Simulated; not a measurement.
# Charge states of V_In in InP

An In vacancy (V_In) in InP (F4̄3m), in a supercell of 54 atoms. The energies are HSE06 results of an electronic-structure code, at geometries from r²SCAN. Formation energies are given under P-rich conditions. Each straight piece belongs to one charge state, whose charge is the slope; dots mark the transition levels.

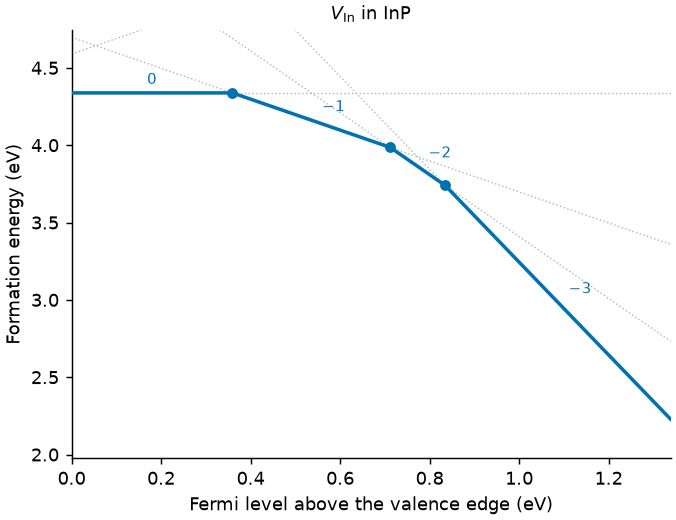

As the Fermi level rises through the gap, the lowest state goes 0 → −1 → −2 → −3. The transition levels are ε(0/−1) = 0.36 eV, ε(−1/−2) = 0.71 eV and ε(−2/−3) = 0.83 eV above the valence edge. The range of −2 is narrower than the shift that the finite-size corrections give these levels, so it is uncertain.

| charge state | formation energy at the valence edge (eV) | at the conduction edge (eV) |
| --- | --- | --- |
| +1 | 4.59 | 5.93 |
| 0 | 4.34 | 4.34 |
| −1 | 4.70 | 3.36 |
| −2 | 5.41 | 2.73 |
| −3 | 6.24 | 2.23 |

Charge states from +1 to −3 were run. Charged states carry corrections for the periodic images and the potential's zero, of up to 1.87 eV. The gap is 1.34 eV in HSE06. Compounds other than the host aren't considered in these limits.

Values given without a source come from calculations.

Wall times in the study that this comes from, which may hold more runs than are used here, on shared hosts:

| run | level | formula | atoms | charge | k-mesh | cutoff | hardware | runs | wall time |
| --- | --- | --- | --- | --- | --- | --- | --- | --- | --- |
| SCF | HSE06 | In26P27 | 53 | -3 | 2×2×2 | 420 eV | 1 × NVIDIA GB200 (shared by up to 2 runs) with 32 threads of Arm Neoverse V2 | 1 | 24 s |
| SCF and fields at the nuclei | HSE06, spin-polarised | In26P27 | 53 | -2 | 2×2×2 | 420 eV | 1 × NVIDIA GB200 (shared by up to 2 runs) with 32 threads of Arm Neoverse V2 | 1 | 60 s |
| SCF | HSE06 | In26P27 | 53 | -1 | 2×2×2 | 420 eV | 1 × NVIDIA GB200 (shared by up to 2 runs) with 32 threads of Arm Neoverse V2 | 1 | 54 s |
| SCF and fields at the nuclei | HSE06, spin-polarised | In26P27 | 53 | -1 | 2×2×2 | 420 eV | 1 × NVIDIA GB200 (shared by up to 2 runs) with 32 threads of Arm Neoverse V2 | 1 | 55 s |
| SCF and fields at the nuclei | HSE06, spin-polarised | In26P27 | 53 | 0 | 2×2×2 | 420 eV | 1 × NVIDIA GB200 (shared by up to 2 runs) with 32 threads of Arm Neoverse V2 | 2 | 46 to 54 s each |
| SCF | HSE06 | In26P27 | 53 | +1 | 2×2×2 | 420 eV | 1 × NVIDIA GB200 (shared by up to 2 runs) with 32 threads of Arm Neoverse V2 | 1 | 22 s |
| SCF and fields at the nuclei | HSE06, spin-polarised | In26P27 | 53 | +1 | 2×2×2 | 420 eV | 1 × NVIDIA GB200 (shared by up to 2 runs) with 32 threads of Arm Neoverse V2 | 2 | 47 to 72 s each |
| SCF and bands | HSE06 | InP | 2 | 0 | 6×6×6 | 420 eV | 1 × NVIDIA GB200 (shared by up to 2 runs) with 32 threads of Arm Neoverse V2 | 1 | 25 s |
| place-levels (post-processing) | HSE06 | In26P27 | 53 | 0 | – | – | 32 threads of Arm Neoverse V2 | 1 | 0.44 s |

Each time is that of one step. Some steps read the files of earlier runs, which need not all be listed here.
